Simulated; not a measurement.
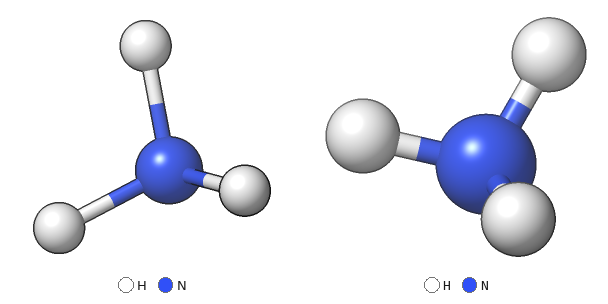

Two views of one molecule.

Computed geometry: PBE0-D4/def2-TZVP optimisation.

Description:

The molecule is NH3. This geometry has C3v symmetry. Coordination: 1 N trigonal pyramidal.

More results for the same structure follow; atom numbers are the same in all pictures, views and colours differ.

**Electronic properties**

Method: RKS PBE0-D4/def2-TZVP.

Computed properties:

- dipole moment: 1.69 D
- harmonic zero-point energy: 90.5 kJ/mol

**Vibrations**

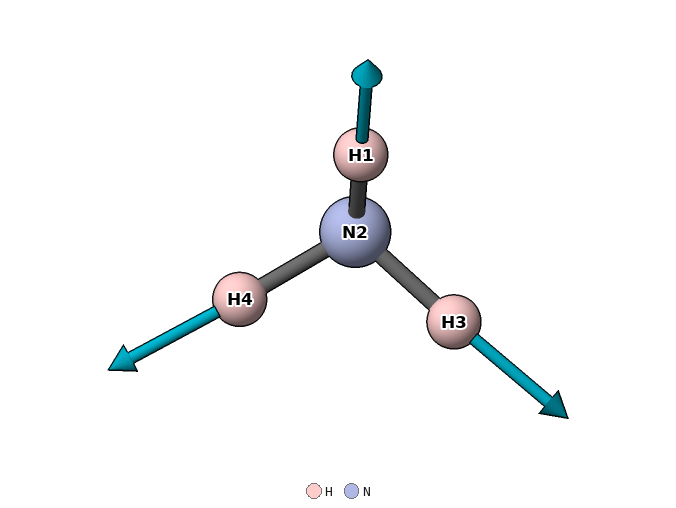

The arrows show one normal mode. Harmonic vibrations computed with RKS PBE0-D4/def2-TZVP at a stationary point of the same level.

**Describe the motion.**

Mostly in-phase stretching of 3 N–H bonds.

**Estimate its harmonic wavenumber.**

3502 cm⁻¹; it is mode 4 of 6 counted from the lowest.

**Charges**

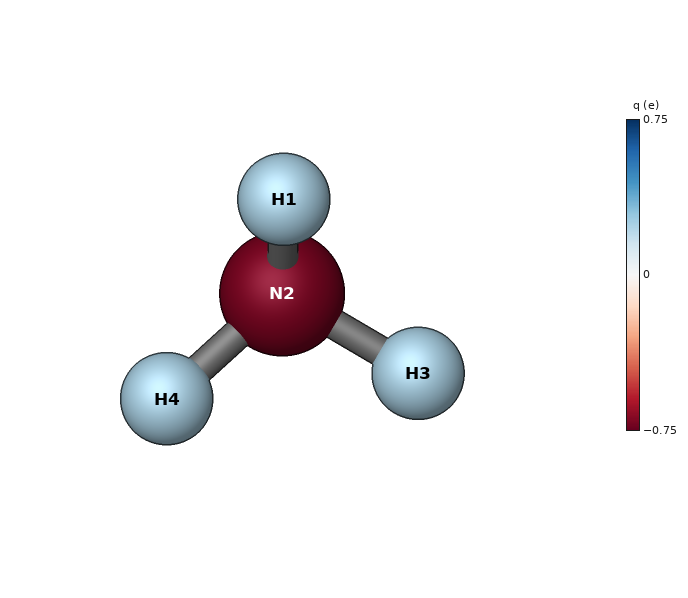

Atoms are coloured by their Mulliken charges. Method: RKS PBE0-D4/def2-TZVP.

Give the Mulliken charges atom by atom.

```csv
atom,value (e)
H1,0.23
N2,−0.70
H3,0.23
H4,0.23
```

Mulliken values depend strongly on the basis set and can even reverse the polarity of a bond.

Wall-clock times with 4 atoms in the input: PBE0-D4/def2-TZVP relaxation, 0.7 s; PBE0-D4/def2-TZVP vibrational analysis, 1.3 s. They ran on 4 threads of Arm Neoverse V2. Launch command: `dft run in.yaml --threads 4 --pin off --events-out ev --progress --plain --max-ram 9574MiB`. This isn't a like-for-like benchmark. The hosts were shared with other jobs. The program was a development build.
